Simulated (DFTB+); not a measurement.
Geometry relaxation, with input and output: Si2SbH6OF (part 3 of 3)

Si2SbH6OF; GFN2-xTB, R-SCC, dispersion built in (DFTB+ 25.1). The geometry: force field.

Geometry of the input (Å):
```
O  0.0043  1.0109  2.1420
Sb -0.2111  -0.9620  2.0209
F  1.6645  -1.1457  1.4378
Si -0.9131  -0.8263  -0.3745
Si 0.3383  0.5449  -1.5315
H  0.5397  1.2315  2.9123
H  -0.9007  -2.1739  -0.9710
H  -2.3314  -0.3218  -0.4178
H  0.2809  1.9068  -0.8642
H  1.7212  0.0554  -1.4439
H  -0.1273  0.6232  -2.8896
```

**File detailed.out, continued**
```
Orbital populations (up)
 Atom Sh.   l   m       Population  Label
    1   1   0   0       1.75196756  s
    1   2   1  -1       1.48286348  p_y
    1   2   1   0       1.61916953  p_z
    1   2   1   1       1.70030961  p_x
    2   1   0   0       1.95738562  s
    2   2   1  -1       0.58113476  p_y
    2   2   1   0       1.19662382  p_z
    2   2   1   1       0.48878728  p_x
    2   3   2  -2       0.06721041  d_xy
    2   3   2  -1       0.07914712  d_yz
    2   3   2   0       0.06502833  d_z2
    2   3   2   1       0.10507734  d_xz
    2   3   2   2       0.08142662  d_x2-y2
    3   1   0   0       1.82259331  s
    3   2   1  -1       1.94639025  p_y
    3   2   1   0       1.91167798  p_z
    3   2   1   1       1.71929487  p_x
    4   1   0   0       1.44580074  s
    4   2   1  -1       0.68151595  p_y
    4   2   1   0       0.68705515  p_z
    4   2   1   1       0.68884484  p_x
    4   3   2  -2       0.00242934  d_xy
    4   3   2  -1      -0.00711962  d_yz
    4   3   2   0       0.02522514  d_z2
    4   3   2   1       0.10150683  d_xz
    4   3   2   2       0.01672983  d_x2-y2
    5   1   0   0       1.39968171  s
    5   2   1  -1       0.67792353  p_y
    5   2   1   0       0.63760250  p_z
    5   2   1   1       0.67926064  p_x
    5   3   2  -2       0.07547427  d_xy
    5   3   2  -1       0.02006168  d_yz
    5   3   2   0       0.02235688  d_z2
    5   3   2   1       0.07198010  d_xz
    5   3   2   2       0.01925371  d_x2-y2
    6   1   0   0       0.71379016  s
    7   1   0   0       1.10553478  s
    8   1   0   0       1.10388236  s
    9   1   0   0       1.07769906  s
   10   1   0   0       1.07144179  s
   11   1   0   0       1.10598072  s

Fermi level:                        -0.2913428369 H           -7.9278 eV
Band energy:                       -16.8322354991 H         -458.0284 eV
TS:                                  0.0000000000 H            0.0000 eV
Band free energy (E-TS):           -16.8322354991 H         -458.0284 eV
Extrapolated E(0K):                -16.8322354991 H         -458.0284 eV
Input / Output electrons (q):     32.0000000000     32.0000000000

Energy H0:                         -17.7552861064 H         -483.1459 eV
Energy SCC:                          0.0861004350 H            2.3429 eV
Total Electronic energy:           -17.6691856714 H         -480.8030 eV
Repulsive energy:                    0.0729996272 H            1.9864 eV
Total energy:                      -17.6049936257 H         -479.0563 eV
Extrapolated to 0:                 -17.6049936257 H         -479.0563 eV
Total Mermin free energy:          -17.6049936257 H         -479.0563 eV
Force related energy:              -17.6049936257 H         -479.0563 eV

Non-constrained calculation

SCC converged

Full geometry written in geo_end.{xyz|gen}

Total Forces
    1      0.000217936637     -0.000417727185     -0.000348541292
    2     -0.000265907574     -0.000293209545      0.000063632211
    3      0.000141861084     -0.000138141201     -0.000030022437
    4     -0.000488771963      0.000032875656      0.000771474258
    5     -0.000190170367     -0.000564062984     -0.000379599517
    6     -0.000418332836      0.000452685770     -0.000220259403
    7      0.000231342631     -0.000091472496     -0.000450299860
    8      0.000631388498      0.000378642764      0.000262868920
    9     -0.000231506667      0.000631054137     -0.000147961141
   10      0.000287442452     -0.000190104617     -0.000099670345
   11      0.000084718106      0.000199459702      0.000578378604

Maximal derivative component:        0.771474E-03 au

Dipole moment:   -1.04509559   -0.11982533    0.50913394 au
Dipole moment:   -2.65636824   -0.30456562    1.29408949 Debye

Geometry converged
```

**Trajectory as extended XYZ (Å, eV, eV/Å), 22 frames, from step=0 to step=21**
```
11
Properties=species:S:1:pos:R:3 step=0 energy=-478.69973
O     0.0043    1.0109    2.1420
Sb   -0.2111   -0.9620    2.0209
F     1.6645   -1.1457    1.4378
Si   -0.9131   -0.8263   -0.3745
Si    0.3383    0.5449   -1.5315
H     0.5397    1.2315    2.9123
H    -0.9007   -2.1739   -0.9710
H    -2.3314   -0.3218   -0.4178
H     0.2809    1.9068   -0.8642
H     1.7212    0.0554   -1.4439
H    -0.1273    0.6232   -2.8896
11
Properties=species:S:1:pos:R:3 step=1 energy=-478.81579
O     0.0053    1.0086    2.1440
Sb   -0.2160   -0.9612    2.0312
F     1.6710   -1.1469    1.4353
Si   -0.9326   -0.8361   -0.3697
Si    0.3543    0.5649   -1.5317
H     0.5374    1.2313    2.9086
H    -0.9026   -2.1741   -0.9690
H    -2.3273   -0.3262   -0.4166
H     0.2818    1.9008   -0.8697
H     1.7214    0.0572   -1.4464
H    -0.1275    0.6248   -2.8955
11
Properties=species:S:1:pos:R:3 step=2 energy=-478.89369
O     0.0042    1.0026    2.1439
Sb   -0.2250   -0.9603    2.0531
F     1.6834   -1.1497    1.4301
Si   -0.9599   -0.8452   -0.3667
Si    0.3752    0.5932   -1.5278
H     0.5355    1.2320    2.9044
H    -0.9076   -2.1769   -0.9650
H    -2.3235   -0.3351   -0.4139
H     0.2844    1.8927   -0.8800
H     1.7249    0.0609   -1.4520
H    -0.1263    0.6288   -2.9054
11
Properties=species:S:1:pos:R:3 step=3 energy=-478.90802
O     0.0026    0.9991    2.1431
Sb   -0.2289   -0.9608    2.0648
F     1.6889   -1.1514    1.4273
Si   -0.9662   -0.8460   -0.3667
Si    0.3808    0.5999   -1.5272
H     0.5347    1.2328    2.9023
H    -0.9113   -2.1797   -0.9627
H    -2.3264   -0.3395   -0.4123
H     0.2862    1.8938   -0.8841
H     1.7288    0.0631   -1.4557
H    -0.1239    0.6317   -2.9084
11
Properties=species:S:1:pos:R:3 step=4 energy=-478.93484
O    -0.0018    0.9908    2.1414
Sb   -0.2369   -0.9634    2.0928
F     1.7007   -1.1562    1.4210
Si   -0.9739   -0.8453   -0.3671
Si    0.3901    0.6080   -1.5275
H     0.5326    1.2352    2.8961
H    -0.9218   -2.1878   -0.9562
H    -2.3391   -0.3505   -0.4078
H     0.2911    1.9025   -0.8929
H     1.7402    0.0695   -1.4657
H    -0.1159    0.6401   -2.9137
11
Properties=species:S:1:pos:R:3 step=5 energy=-478.95652
O    -0.0073    0.9822    2.1400
Sb   -0.2428   -0.9681    2.1198
F     1.7101   -1.1619    1.4152
Si   -0.9759   -0.8423   -0.3668
Si    0.3966    0.6101   -1.5288
H     0.5301    1.2384    2.8885
H    -0.9347   -2.1965   -0.9478
H    -2.3565   -0.3632   -0.4024
H     0.2971    1.9163   -0.9020
H     1.7538    0.0776   -1.4777
H    -0.1051    0.6504   -2.9175
11
Properties=species:S:1:pos:R:3 step=6 energy=-478.97206
O    -0.0130    0.9755    2.1392
Sb   -0.2440   -0.9741    2.1379
F     1.7135   -1.1673    1.4118
Si   -0.9737   -0.8385   -0.3650
Si    0.3996    0.6077   -1.5297
H     0.5278    1.2418    2.8810
H    -0.9473   -2.2030   -0.9387
H    -2.3728   -0.3755   -0.3972
H     0.3032    1.9302   -0.9106
H     1.7658    0.0859   -1.4892
H    -0.0939    0.6604   -2.9192
11
Properties=species:S:1:pos:R:3 step=7 energy=-478.98646
O    -0.0192    0.9699    2.1390
Sb   -0.2406   -0.9817    2.1476
F     1.7112   -1.1729    1.4108
Si   -0.9701   -0.8348   -0.3610
Si    0.4009    0.6037   -1.5294
H     0.5257    1.2458    2.8734
H    -0.9602   -2.2070   -0.9281
H    -2.3870   -0.3888   -0.3917
H     0.3100    1.9429   -0.9200
H     1.7764    0.0953   -1.5008
H    -0.0817    0.6705   -2.9194
11
Properties=species:S:1:pos:R:3 step=8 energy=-479.00510
O    -0.0285    0.9634    2.1391
Sb   -0.2318   -0.9933    2.1516
F     1.7025   -1.1806    1.4117
Si   -0.9665   -0.8309   -0.3527
Si    0.4024    0.5995   -1.5273
H     0.5231    1.2519    2.8631
H    -0.9779   -2.2091   -0.9117
H    -2.4018   -0.4083   -0.3837
H     0.3200    1.9569   -0.9344
H     1.7884    0.1093   -1.5165
H    -0.0646    0.6843   -2.9189
11
Properties=species:S:1:pos:R:3 step=9 energy=-479.02363
O    -0.0391    0.9569    2.1396
Sb   -0.2202   -1.0065    2.1484
F     1.6897   -1.1893    1.4142
Si   -0.9666   -0.8287   -0.3410
Si    0.4055    0.5985   -1.5234
H     0.5203    1.2590    2.8519
H    -0.9967   -2.2081   -0.8922
H    -2.4119   -0.4306   -0.3743
H     0.3315    1.9675   -0.9516
H     1.7987    0.1255   -1.5333
H    -0.0459    0.6989   -2.9180
11
Properties=species:S:1:pos:R:3 step=10 energy=-479.03644
O    -0.0473    0.9520    2.1400
Sb   -0.2124   -1.0158    2.1421
F     1.6802   -1.1962    1.4162
Si   -0.9716   -0.8289   -0.3308
Si    0.4098    0.6026   -1.5194
H     0.5181    1.2643    2.8434
H    -1.0100   -2.2049   -0.8762
H    -2.4136   -0.4482   -0.3664
H     0.3407    1.9707   -0.9659
H     1.8038    0.1383   -1.5452
H    -0.0324    0.7092   -2.9176
11
Properties=species:S:1:pos:R:3 step=11 energy=-479.04203
O    -0.0511    0.9492    2.1400
Sb   -0.2123   -1.0191    2.1389
F     1.6786   -1.1999    1.4160
Si   -0.9777   -0.8296   -0.3262
Si    0.4133    0.6082   -1.5173
H     0.5168    1.2665    2.8393
H    -1.0153   -2.2026   -0.8680
H    -2.4101   -0.4565   -0.3617
H     0.3455    1.9691   -0.9730
H     1.8044    0.1445   -1.5499
H    -0.0268    0.7133   -2.9179
11
Properties=species:S:1:pos:R:3 step=12 energy=-479.04403
O    -0.0527    0.9476    2.1396
Sb   -0.2156   -1.0194    2.1387
F     1.6810   -1.2017    1.4147
Si   -0.9804   -0.8293   -0.3255
Si    0.4145    0.6109   -1.5170
H     0.5160    1.2669    2.8376
H    -1.0166   -2.2019   -0.8646
H    -2.4074   -0.4592   -0.3589
H     0.3476    1.9680   -0.9752
H     1.8040    0.1469   -1.5510
H    -0.0251    0.7143   -2.9182
11
Properties=species:S:1:pos:R:3 step=13 energy=-479.04595
O    -0.0547    0.9459    2.1389
Sb   -0.2205   -1.0195    2.1382
F     1.6845   -1.2041    1.4128
Si   -0.9812   -0.8279   -0.3255
Si    0.4145    0.6122   -1.5174
H     0.5148    1.2671    2.8354
H    -1.0176   -2.2014   -0.8604
H    -2.4047   -0.4616   -0.3550
H     0.3504    1.9677   -0.9770
H     1.8034    0.1497   -1.5516
H    -0.0234    0.7151   -2.9182
11
Properties=species:S:1:pos:R:3 step=14 energy=-479.04817
O    -0.0581    0.9437    2.1375
Sb   -0.2270   -1.0200    2.1356
F     1.6886   -1.2080    1.4103
Si   -0.9792   -0.8251   -0.3258
Si    0.4130    0.6121   -1.5183
H     0.5128    1.2671    2.8319
H    -1.0188   -2.2005   -0.8536
H    -2.4018   -0.4646   -0.3485
H     0.3548    1.9685   -0.9788
H     1.8022    0.1540   -1.5521
H    -0.0209    0.7160   -2.9180
11
Properties=species:S:1:pos:R:3 step=15 energy=-479.04971
O    -0.0615    0.9423    2.1361
Sb   -0.2312   -1.0207    2.1317
F     1.6905   -1.2116    1.4087
Si   -0.9752   -0.8223   -0.3265
Si    0.4108    0.6109   -1.5192
H     0.5108    1.2667    2.8286
H    -1.0194   -2.1997   -0.8473
H    -2.3999   -0.4664   -0.3421
H     0.3589    1.9697   -0.9797
H     1.8011    0.1577   -1.5521
H    -0.0192    0.7166   -2.9180
11
Properties=species:S:1:pos:R:3 step=16 energy=-479.05067
O    -0.0641    0.9419    2.1347
Sb   -0.2324   -1.0215    2.1282
F     1.6902   -1.2142    1.4082
Si   -0.9715   -0.8206   -0.3273
Si    0.4092    0.6101   -1.5198
H     0.5092    1.2660    2.8263
H    -1.0192   -2.1992   -0.8430
H    -2.3992   -0.4667   -0.3373
H     0.3617    1.9708   -0.9798
H     1.8004    0.1599   -1.5515
H    -0.0186    0.7166   -2.9186
11
Properties=species:S:1:pos:R:3 step=17 energy=-479.05169
O    -0.0672    0.9419    2.1327
Sb   -0.2322   -1.0224    2.1252
F     1.6886   -1.2170    1.4080
Si   -0.9678   -0.8193   -0.3284
Si    0.4084    0.6106   -1.5207
H     0.5073    1.2648    2.8239
H    -1.0184   -2.1993   -0.8386
H    -2.3987   -0.4662   -0.3317
H     0.3646    1.9720   -0.9795
H     1.8000    0.1617   -1.5505
H    -0.0188    0.7163   -2.9203
11
Properties=species:S:1:pos:R:3 step=18 energy=-479.05316
O    -0.0720    0.9419    2.1292
Sb   -0.2311   -1.0238    2.1222
F     1.6861   -1.2216    1.4076
Si   -0.9637   -0.8179   -0.3304
Si    0.4084    0.6133   -1.5226
H     0.5041    1.2626    2.8199
H    -1.0167   -2.2003   -0.8320
H    -2.3980   -0.4647   -0.3227
H     0.3688    1.9740   -0.9788
H     1.8000    0.1640   -1.5485
H    -0.0198    0.7157   -2.9239
11
Properties=species:S:1:pos:R:3 step=19 energy=-479.05477
O    -0.0780    0.9415    2.1244
Sb   -0.2300   -1.0256    2.1208
F     1.6836   -1.2274    1.4068
Si   -0.9611   -0.8166   -0.3328
Si    0.4098    0.6186   -1.5259
H     0.4997    1.2596    2.8148
H    -1.0141   -2.2024   -0.8243
H    -2.3966   -0.4624   -0.3111
H     0.3740    1.9765   -0.9778
H     1.8006    0.1665   -1.5460
H    -0.0216    0.7149   -2.9291
11
Properties=species:S:1:pos:R:3 step=20 energy=-479.05585
O    -0.0824    0.9408    2.1203
Sb   -0.2298   -1.0269    2.1216
F     1.6825   -1.2321    1.4058
Si   -0.9614   -0.8158   -0.3342
Si    0.4118    0.6238   -1.5292
H     0.4960    1.2574    2.8107
H    -1.0119   -2.2047   -0.8188
H    -2.3948   -0.4606   -0.3021
H     0.3777    1.9789   -0.9771
H     1.8017    0.1681   -1.5441
H    -0.0231    0.7144   -2.9331
11
Properties=species:S:1:pos:R:3 step=21 energy=-479.05628
O    -0.0835    0.9403    2.1186
Sb   -0.2303   -1.0272    2.1230
F     1.6829   -1.2336    1.4053
Si   -0.9631   -0.8157   -0.3343
Si    0.4129    0.6259   -1.5311
H     0.4944    1.2568    2.8093
H    -1.0107   -2.2060   -0.8177
H    -2.3932   -0.4595   -0.2990
H     0.3786    1.9800   -0.9768
H     1.8025    0.1682   -1.5434
H    -0.0239    0.7142   -2.9341
```

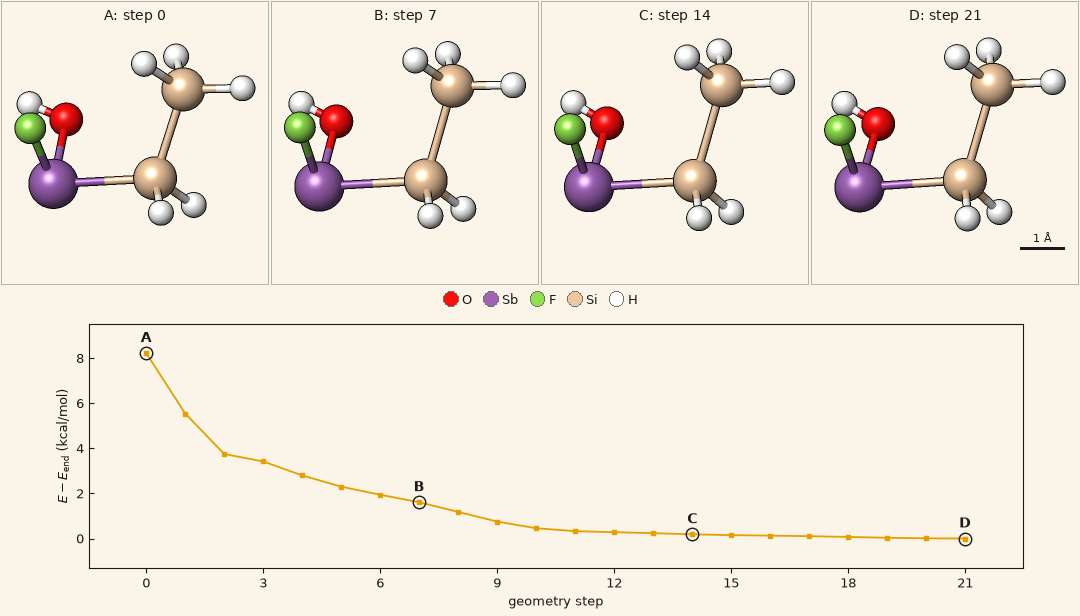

Figure 1. Frames of the relaxation (ball-and-stick view, seen at a tilt) above the curves, on which the letters mark them (steps are counted from 0).

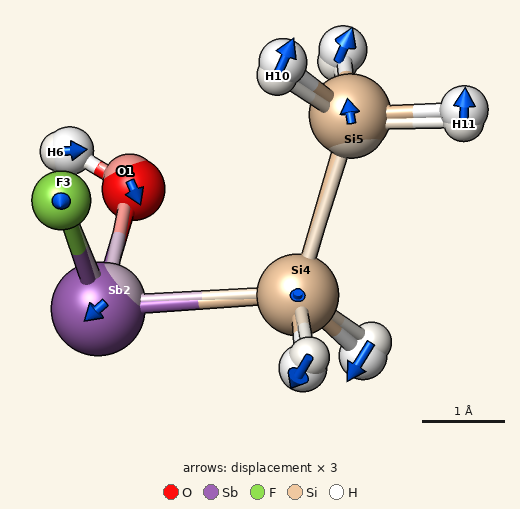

Figure 2. Start (faint) and end (solid) with the displacements as blue arrows, magnified 3 times (ball-and-stick view, seen at a tilt). The two geometries are laid on each other by the best rigid fit. Over 21 geometry steps the energy falls by 8.22 kcal/mol. The largest moves after the best rigid fit, 0.19 Å, are those of H7 and H8. By element the largest moves are H 0.19 Å, Sb 0.12 Å, O 0.11 Å, Si 0.11 Å, F 0.10 Å. Among the contacts that change: Si4–Si5 2.187 → 2.325 Å, Sb2–F3 1.973 → 2.054 Å, Sb2–Si4 2.500 → 2.573 Å, Si5–H9 1.518 → 1.464 Å. Among the angles that change: Si5–Si4–H8 108.3° → 115.9°, H7–Si4–H8 107.6° → 101.8°, O1–Sb2–Si4 92.0° → 86.4°. (Atoms are counted from 1 in the order of the input.)

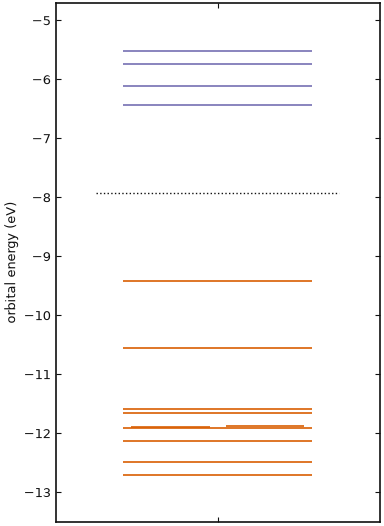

Figure 3. Orbital energies near the frontier; the dotted line parts filled from empty levels, and levels within 0.02 eV of each other stand side by side. Highest filled −9.42 eV, lowest empty −6.44 eV, 2.98 eV apart.

**Results in brief**

| quantity | value |
| --- | --- |
| outcome | converged |
| Mermin free energy | −17.604994 hartree |
| basis functions | 41 |
| largest force | 0.047 eV/Å |
| HOMO | −9.42 eV |
| LUMO | −6.44 eV |
| dipole moment | 2.97 D |
| wall time | 1 s |
| peak memory | 0.071 GiB |

**Notes**

Settings noted for this run: optimiser.

Hardware used: one thread of Intel Xeon Platinum 8488C (Sapphire Rapids). The host was shared with other jobs.
